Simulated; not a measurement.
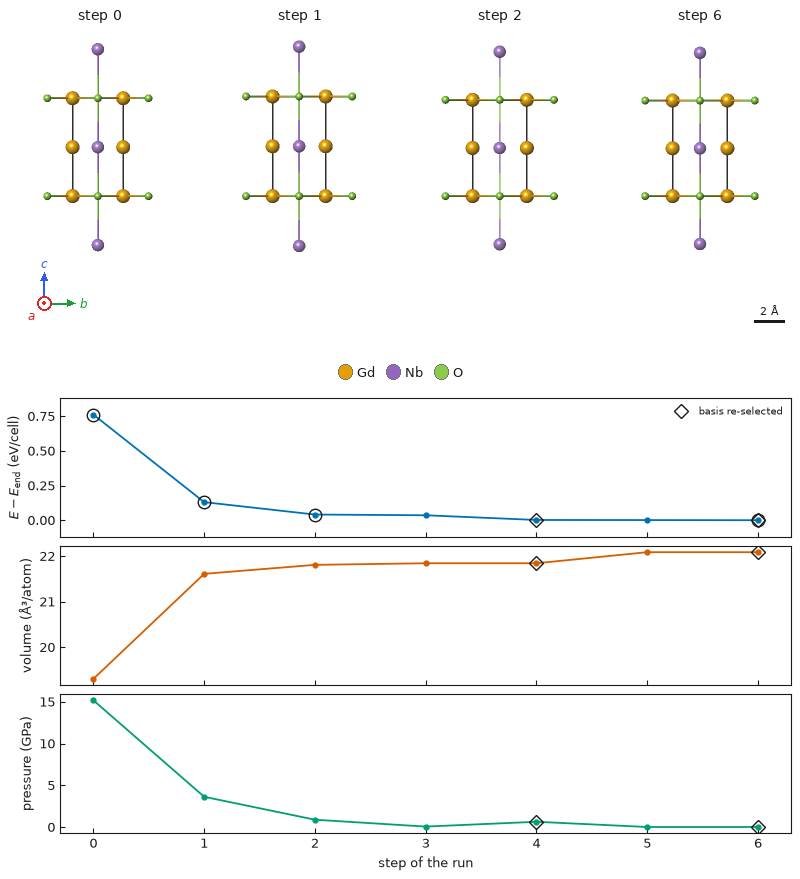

Frames of a relaxation of a crystal of Gd$_{2}$NbO (a generated structure, set up in P4/mmm) (coarse preliminary run), marked on the history of the run. A ball-and-stick model of the cell of the calculation, seen along the a axis.

All numbers below come from an electronic-structure code, DFT PBE, scalar-relativistic, plane waves, PAW.

The input:
```yaml
crystal:
  lattice:
    - [3.4175656, 0.0, 0.0]
    - [0.0, 3.4175656, 0.0]
    - [0.0, 0.0, 6.61106294]
  atoms:
    - { symbol: Gd, position: [0.0, 0.0, 0.5], spin: 7.0 }
    - { symbol: Gd, position: [0.0, 0.0, 0.0], spin: 7.0 }
    - { symbol: Nb, position: [0.5, 0.5, 0.5] }
    - { symbol: O, position: [0.5, 0.5, 0.0] }
basis:
  ecutwfc: 420
kpoints:
  mp_grid: { grid: [6, 6, 4] }
hamiltonian:
  xc: pbe
scf:
  occupations: { method: gaussian, width: 0.1 }
  lower_state_search: "off"
output:
  forces: true
  stress: true
  eigenvalues: true
  populations: true
magnetization:
  spin_polarized: true
relax:
  adjacent_minimum: "off"
  f_tol: 0.04
  max_steps: 70
  cell: { stress_tol: 0.4 }
```

Command:
```bash
dft run input.yaml --threads 1 --pin off --max-ram 2560MiB --backend cpu --events-out ev --progress --plain --runs-dir out
```

Q: Describe the path.

A: Over 4 accepted moves (6 points after the start) the energy falls by 0.761 eV per cell of the calculation. All forces vanish by symmetry, so only the cell relaxes. The pressure goes from 15.18 to 0.01 GPa. At 2 points the geometry stayed and the basis and grid were re-selected for the new cell (energy shift of 33.9 meV per cell of the calculation at most each time). The atoms keep their places relative to the cell (all moves are under 0.005 Å). Cell: a = b 3.418 → 3.700 Å (+8.3 %), c 6.611 → 6.452 Å (−2.4 %). Volume +14.4 %. Near-neighbour distances that change, for instance: Gd1–Gd1 3.418 → 3.700 Å, Gd1–Nb3 2.417 → 2.616 Å, Gd2–O4 2.417 → 2.616 Å, Gd1–Gd2 3.306 → 3.226 Å. The space group stays P4/mmm (No. 123). Energy changes below include the shifts from bases selected anew. From step 0 to 1: volume +12.0 %, energy −0.631 eV per cell of the calculation. From step 1 to 2: volume +0.9 %, energy −89.4 meV per cell of the calculation. From step 2 to 6: volume +1.3 %, energy −41.0 meV per cell of the calculation.

```csv
step,"E − E(0), meV/atom","pressure, GPa","volume, Å³/atom",note
0,0.00,15.18,19.304,
1,-157.73,3.63,21.611,
2,-180.09,0.88,21.808,
3,-181.40,0.06,21.843,
4,-189.88,0.63,21.843,"same geometry, new basis"
5,-190.06,0.01,22.086,
6,-190.33,0.01,22.086,"same geometry, new basis"
```

Limits of the set-up: without a dispersion correction the spacing of layers or molecules that only dispersion holds together is unreliable.

Cost: the PBE cell relaxation behind this (4 atoms in its input) took 1.9 min (wall time) on one thread of Arm Neoverse V2, with a peak memory of 0.48 GiB. The host was shared with other jobs. The program was a development build.
